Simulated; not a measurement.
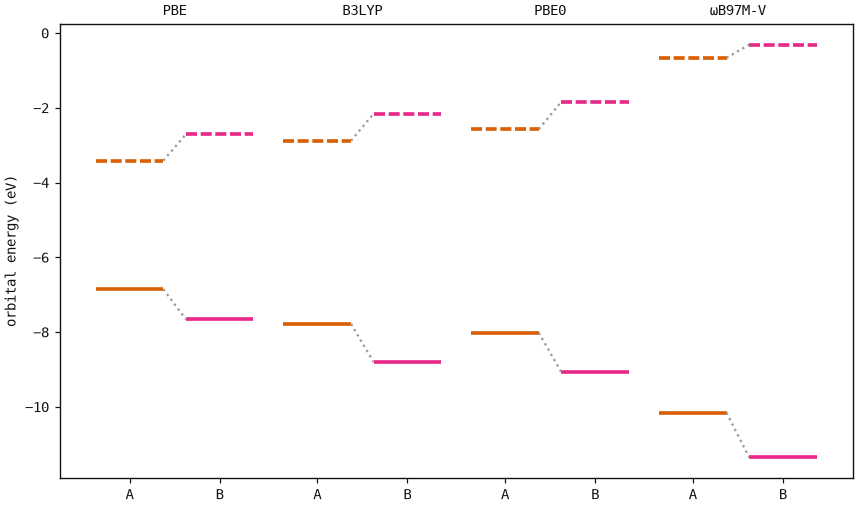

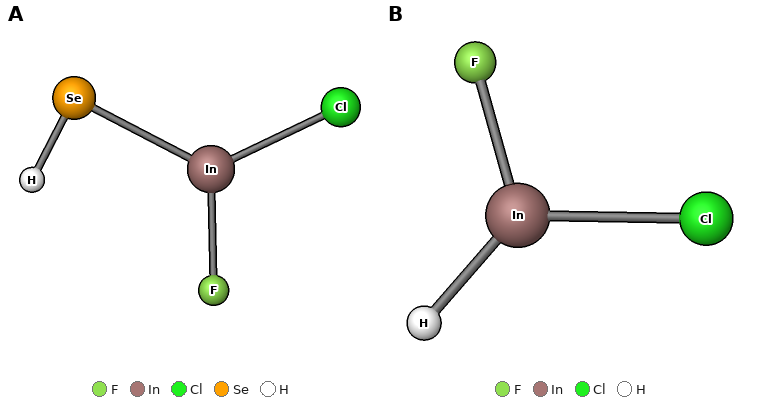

One change: A, InHSeClF (SMILES [F][In]([Cl])[SeH]), becomes B, InHClF (SMILES [F][InH][Cl]). SeH on In is replaced by H. HOMO (solid) and LUMO (dashed) computed in def2-TZVPP at PBE0-D4/def2-TZVP geometries, both minima by their frequencies, gas phase.

What does the change do to HOMO and LUMO?

Answer. PBE: the HOMO falls by 0.81 eV, the LUMO rises by 0.71 eV, and the separation goes from 3.44 to 4.95 eV. B3LYP: the HOMO falls by 1.02 eV, the LUMO rises by 0.72 eV, and the separation goes from 4.90 to 6.65 eV. PBE0: the HOMO falls by 1.06 eV, the LUMO rises by 0.73 eV, and the separation goes from 5.45 to 7.24 eV. ωB97M-V: the HOMO falls by 1.19 eV, the LUMO rises by 0.35 eV, and the separation goes from 9.50 to 11.04 eV.

Do the functionals agree on the effect?

Answer. They agree on the direction for both levels; the HOMO shift lies between −1.19 and −0.81 eV and the LUMO shift between 0.35 and 0.73 eV, while the separations themselves differ by up to 6.1 eV between functionals.

Caveats: core potentials past krypton; spin-orbit coupling is left out, and with In it can shift these values.
